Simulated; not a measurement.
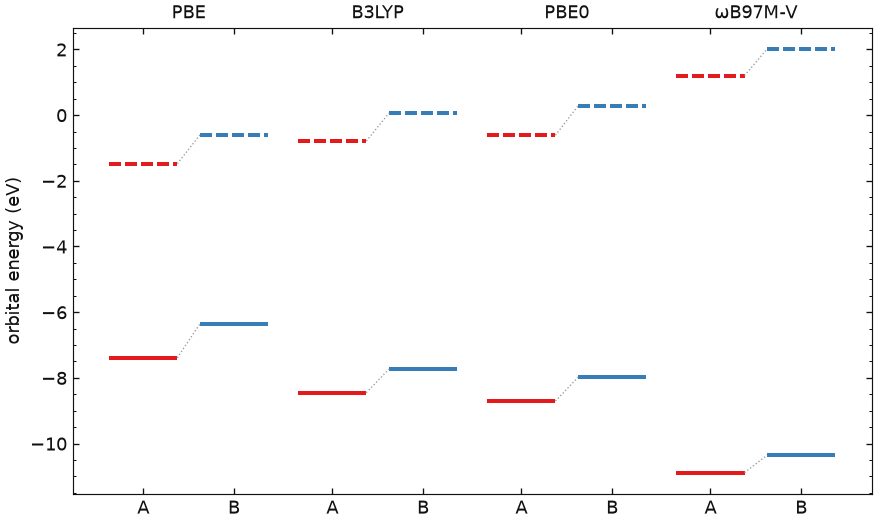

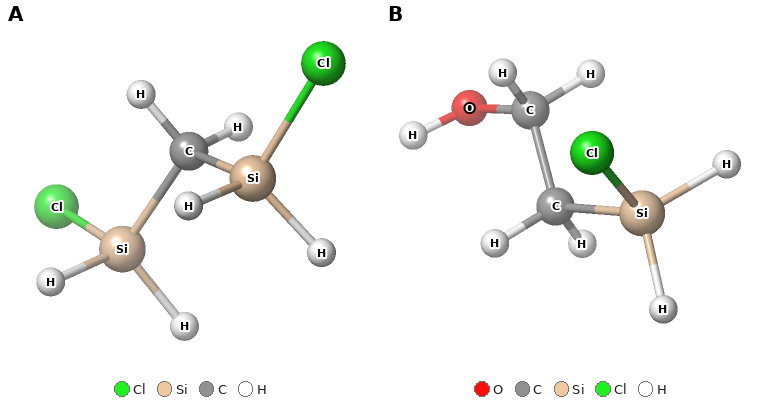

One change: A, CH₆Cl₂Si₂ (SMILES Cl[SiH2]C[SiH2]Cl), becomes B, C₂H₇ClOSi (SMILES OCC[SiH2]Cl). SiH₂Cl (bound through Si) on C is replaced by CH₃O (bound through C). HOMO (solid) and LUMO (dashed) computed in def2-TZVPP at PBE0-D4/def2-TZVP geometries, both minima by their frequencies, gas phase. Empty levels above zero depend strongly on the basis.

**What does the change do to HOMO and LUMO?**

PBE: the HOMO rises by 1.04 eV, the LUMO rises by 0.88 eV, and the separation goes from 5.91 to 5.75 eV. B3LYP: the HOMO rises by 0.72 eV, the LUMO rises by 0.86 eV, and the separation goes from 7.66 to 7.79 eV. PBE0: the HOMO rises by 0.73 eV, the LUMO rises by 0.90 eV, and the separation goes from 8.09 to 8.26 eV. ωB97M-V: the HOMO rises by 0.53 eV, the LUMO rises by 0.82 eV, and the separation goes from 12.08 to 12.37 eV.

**Do the functionals agree on the effect?**

They agree on the direction for both levels; the HOMO shift lies between 0.53 and 1.04 eV and the LUMO shift between 0.82 and 0.90 eV, while the separations themselves differ by up to 6.6 eV between functionals.

Caveats: one conformer of each flexible molecule.
